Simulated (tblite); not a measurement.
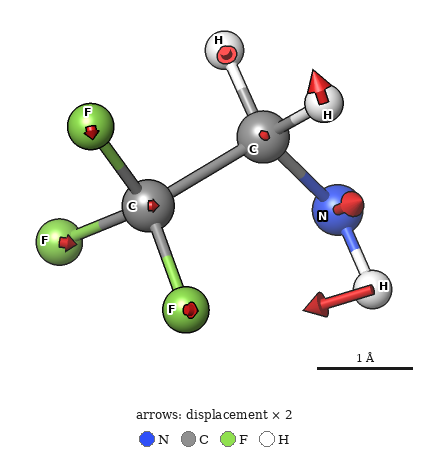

This is a relaxation of C2H3F3N (multiplicity 2). The starting structure is drawn; red arrows show the displacements, 2 times their true length. The two geometries are superimposed by the best rigid fit.

The picture is a ball-and-stick view, seen at a tilt.

Method: GFN2-xTB geometry optimisation, gas phase in tblite 0.8.0. 

> Atoms of which element are displaced furthest, and by how much?

Hydrogen: up to 0.41 Å, against 0.29 Å for nitrogen.

> Describe the change and its energy.

The energy falls by 0.237 eV in 42 geometry steps. The largest move after the best rigid fit is that of an H atom, 0.41 Å. Largest moves by element: H 0.41 Å, N 0.29 Å, F 0.10 Å, C 0.06 Å. Near-neighbour distances that change, for instance: C–N 1.473 → 1.386 Å, C–H 1.085 → 1.107 Å, C–C 1.555 → 1.536 Å, C–F 1.356 → 1.342 Å. Bond angles that change, for instance: C–N–H 108.0° → 113.8°, C–C–H 106.4° → 108.8°, C–C–F 109.6° → 111.8°. Among other motions, groups turn about C–N by about 50°.

Time and hardware: the GFN2-xTB geometry optimisation behind this (9 atoms in its input) took 0.38 s of wall time on one thread of AMD EPYC, with a peak memory of 0.18 GiB. The host was shared, so the time is rough.
